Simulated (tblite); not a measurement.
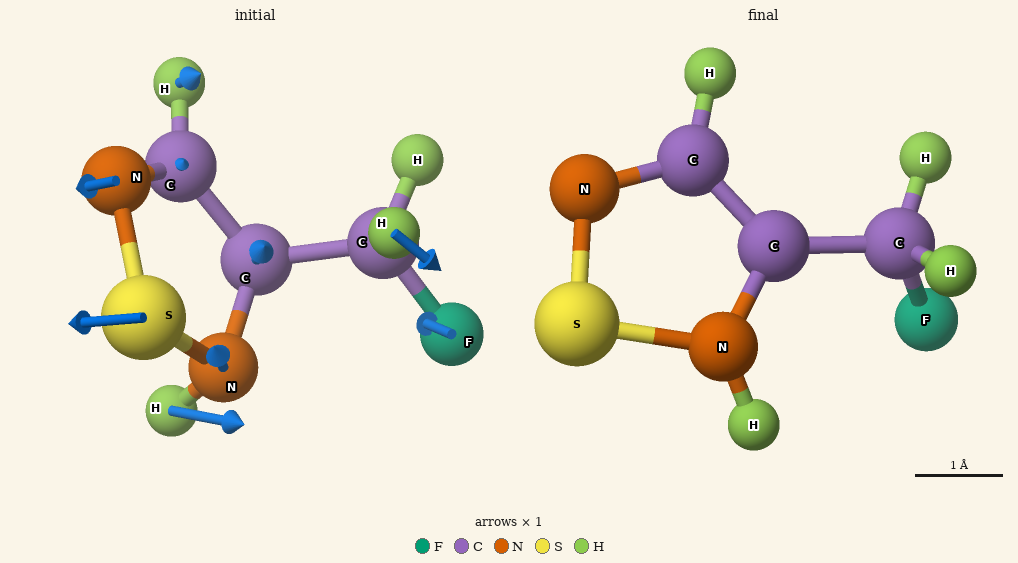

The structure of C$_{3}$H$_{4}$FN$_{2}$S (multiplicity 2) before (left) and after (right) a relaxation, at one scale. The blue arrows give the displacements, at their true length.

Style: ball-and-stick. Shown at a tilt.

These are results of GFN2-xTB geometry optimisation, gas phase in tblite, not measurements. 

Q: Summarise the run.

A: The atom that moves furthest after the best rigid fit is an H atom (1.24 Å). Largest moves by element: H 1.24 Å, S 1.17 Å, F 0.85 Å, N 0.76 Å, C 0.60 Å. Near-neighbour distances that change, for instance: N–S 1.736 → 1.630 Å, C–N 1.257 → 1.331 Å, C–C 1.433 → 1.371 Å, C–H 1.123 → 1.075 Å. Bond angles that change, for instance: C–C–N 106.6° → 119.9°, C–C–C 116.7° → 129.6°, C–N–H 108.7° → 120.4°. The energy falls by 1.721 eV in 64 geometry steps. Cost: 0.28 s on 1 thread of Arm Neoverse V2, on a shared host.
